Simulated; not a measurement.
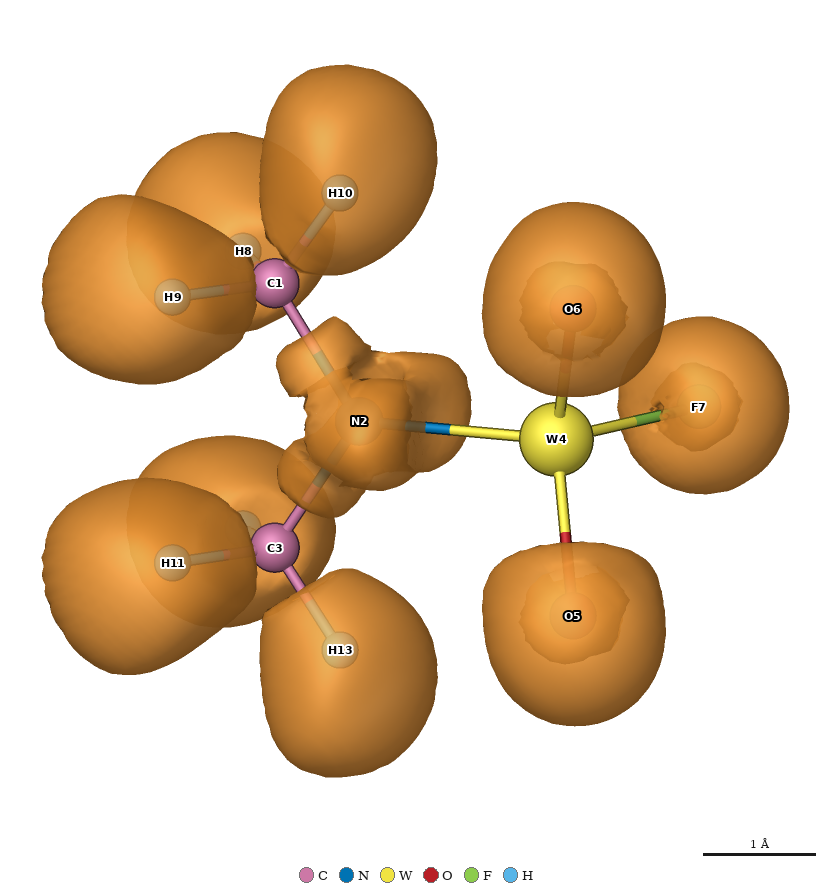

The picture shows: C$_{2}$H$_{6}$FNO$_{2}$W (SMILES C[N](C)[W](=[O])(=[O])[F]). Isosurface of the ELF at 0.75 (orange), seen at a tilt. Only the valence region is drawn (cores and ρ < 0.01 e/Å³ removed).

Geometry: PBE0-D4/def2-TZVP; core potentials replace the inner electrons of W.

Method: RKS PBE0-D4/def2-TZVPP.

Input file:

```
crystal:
  periodic: [false, false, false]
  atoms:
    - {symbol: C, position_ang: [-0.482850, -0.211031, 1.432189]}
    - {symbol: N, position_ang: [0.019501, -0.114285, 0.073685]}
    - {symbol: C, position_ang: [1.170813, -0.962391, -0.176284]}
    - {symbol: W, position_ang: [-0.658294, 1.142071, -1.210614]}
    - {symbol: O, position_ang: [0.647009, 1.605341, -2.210063]}
    - {symbol: O, position_ang: [-1.275019, 2.477454, -0.342464]}
    - {symbol: F, position_ang: [-2.011175, 0.345039, -2.230904]}
    - {symbol: H, position_ang: [-0.837932, -1.227641, 1.633562]}
    - {symbol: H, position_ang: [0.312288, 0.024906, 2.148709]}
    - {symbol: H, position_ang: [-1.307540, 0.482973, 1.592664]}
    - {symbol: H, position_ang: [1.974430, -0.730084, 0.531904]}
    - {symbol: H, position_ang: [0.898501, -2.016567, -0.055160]}
    - {symbol: H, position_ang: [1.550258, -0.815774, -1.187243]}
basis:
  gaussian: {orbitals: def2-TZVPP}
hamiltonian: {xc: pbe0, dispersion: d4}
output: {orbitals: {seedname: orbitals}}
```

Launched as:

```sh
dft run in.yaml --threads 2 --pin off --events-out ev --progress --plain --max-ram 32768MiB --backend cuda --devices 0, --max-vram 18GiB
```

### What do the ELF domains correspond to?

At this value the surface marks out six regions around hydrogen nuclei, one region on N in which the atom's valence shell and bonds are merged, one region wrapped around F (its valence shell) and two regions wrapped around O (the valence shell of each).

Values along some short contacts:
C–N (1.45 Å): the ELF peaks at about 0.90 between the atoms: a covalent bond. W–O (1.71 Å): the ELF peaks at about 0.80 in the valence shell of O, 0.5 Å from its nucleus, and drops to about 0.40 between the two atoms.

Time and hardware: the PBE0-D4/def2-TZVPP single point behind this (13 atoms in its input) needed 4.9 s on one NVIDIA H100 GPU, with 2 threads of AMD EPYC 7R13. The host and GPU were shared with other jobs. The program was a development build.
